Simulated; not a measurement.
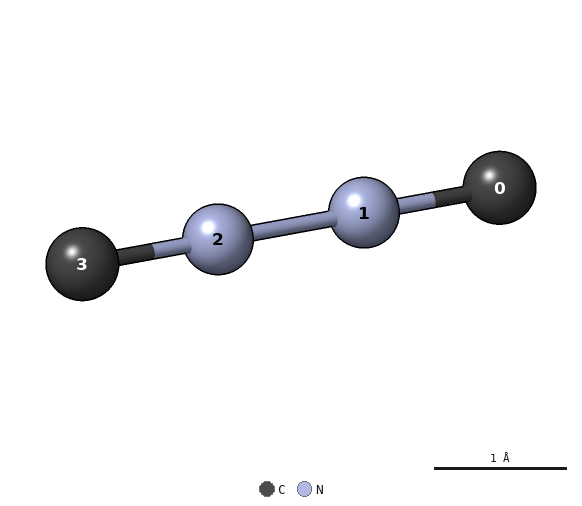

The picture shows the input geometry. Atoms are numbered from 0, in the order of the input.

Input file:

```yaml
crystal:
  periodic: [false, false, false]
  atoms:
    - {symbol: C, position_ang: [-0.612041, 1.680129, 0.265363]}
    - {symbol: N, position_ang: [-0.214192, 0.588001, 0.092871]}
    - {symbol: N, position_ang: [0.214190, -0.588005, -0.092869]}
    - {symbol: C, position_ang: [0.612033, -1.680135, -0.265365]}
basis:
  gaussian: {orbitals: def2-SVP}
hamiltonian: {xc: {name: PBE}}
md: {timestep: 0.5 fs, n_steps: 50, ensemble: nve, temperature: 700, initial_velocities: maxwell_boltzmann, seed: 801}
```

It was started with:

```sh
dft run in.yaml --threads 4 --pin off --events-out ev --progress --plain --max-ram 10444MiB
```

What the program printed (its end):

```
mean field -5039.32367021 eV, -185.1917291039 hartree, gradient 1.2e-5 eV, S^2 0.000000; 1 other end points of the search recorded, 0 dependent functions left out
the calculation of the forces begins
reference -5039.32368962 eV, -185.1917298171 hartree; 13, 13 occupied and 43, 43 virtual orbitals, 660 factors
md step    50: t =    25.00 fs  T =   338.4 K  F+E_penalty+E_count = -5039.32367021 eV  E_kin = 0.087496 eV  conserved = -5039.23617435 eV  (27 SCF iters)
Total energy: -5039.32368962 eV, -185.1917298171 hartree
Atom 0 at    -0.669479     1.723851     0.188248 Å, force     0.474552    -1.269731     0.051105 eV/Å
Atom 1 at    -0.219340     0.597794     0.151587 Å, force     0.634481    -0.597630    -0.172688 eV/Å
Atom 2 at     0.326015    -0.593591     0.007965 Å, force    -1.095057     0.581850    -0.511684 eV/Å
Atom 3 at     0.545066    -1.728763    -0.374315 Å, force    -0.013976     1.285511     0.633267 eV/Å
Dipole moment:     0.032710    -0.013835     0.038613 e Å
```

The run converged.

The calculation behind this (4 atoms in its input) took 14 s of wall time on 4 threads of Arm Neoverse V1. The host was shared, and the program was a development build.
